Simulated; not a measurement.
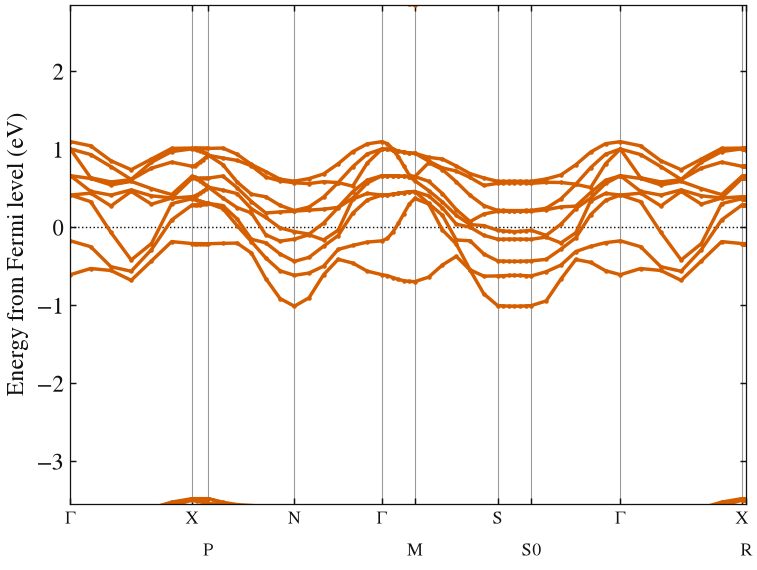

(Drawn from a calculation with the program.)

Band structure. Energies are counted from the Fermi level. The path runs straight from each named point to the next. The path has few k points, so lines between them are rough.

### What lattice type does the k path imply?

A body-centred tetragonal lattice: the path Γ–X–P–N–Γ–M–S–S0–Γ–X–R runs through the special points of its Brillouin zone.

This input was run:

```
crystal:
  lattice:
    - [0.0, 4.889317, 0.0]
    - [4.889317, 0.0, 0.0]
    - [2.444658, 2.444658, -12.731587]
  atoms:
    - { symbol: Cl, position: [0.5, 0.5, 0.0] }
    - { symbol: Cl, position: [0.6002, 0.1002, 0.7996] }
    - { symbol: Cl, position: [0.1002, 0.6002, 0.7996] }
    - { symbol: Cl, position: [0.3998, 0.8998, 0.2004] }
    - { symbol: Cl, position: [0.8998, 0.3998, 0.2004] }
    - { symbol: Mg, position: [0.4021, 0.4021, 0.1958] }
    - { symbol: Mg, position: [0.5979, 0.5979, 0.8042] }
    - { symbol: Bi, position: [0.1899, 0.1899, 0.6202] }
    - { symbol: Bi, position: [0.8101, 0.8101, 0.3798] }
    - { symbol: Cl, position: [0.3091, 0.3091, 0.3818] }
    - { symbol: Cl, position: [0.6909, 0.6909, 0.6182] }
    - { symbol: Bi, position: [0.0, 0.0, 0.0] }
  symmetry: { tolerance: 0.0003 }
kpoints:
  mp_grid: { grid: [7, 7, 7], shift: [0, 0, 0] }
  band_path:
    path:
      - [0.0, 0.0, 0.0]
      - [0.5, 0.5, 0.5]
      - [0.5, 0.5, 0.25]
      - [0.0, 0.5, 0.0]
      - [0.0, 0.0, 0.0]
      - [0.0, 0.0, -0.5]
      - [0.0, 0.48156508, -0.25921746]
      - [0.0, 0.51843492, 0.25921746]
      - [0.0, 0.0, 0.0]
      - [0.5, 0.5, 0.5]
      - [0.48156508, 0.51843492, 0.5]
    npoints: 6
magnetization:
  spin_polarized: false
scf:
  occupations: { method: fermi_dirac }
  lower_state_search: "off"
  max_iter: 200
hamiltonian:
  pseudopotentials: { kind: paw }
  xc: r2scan
basis:
  ecutwfc: 500
  fft_grid_basis: typed
output:
  forces: true
  stress: true
  eigenvalues: true
  populations: true
  elf: true
  write_potential: true
  volumetric_format: npy
  dos:
    e_range: [-12, 8]
    de: 0.05
    projected: { site_lists: { Bi: [Bi], Cl: [Cl], Mg: [Mg] } }
checkpoint:
  read: saved_state
```

### Metal, semiconductor or insulator?

A metal: bands cross the Fermi level along this path.

The structure was built from a prototype or by substitution, so it need not be a known phase. The atoms aren't at rest in this cell (largest force 0.9 eV/Å), so the relaxed material can differ. Spin-orbit coupling is left out, which matters for Bi.

The run behind this (12 atoms in its input) needed 2.4 min of wall time on one thread (processor not recorded). The program was a development build.
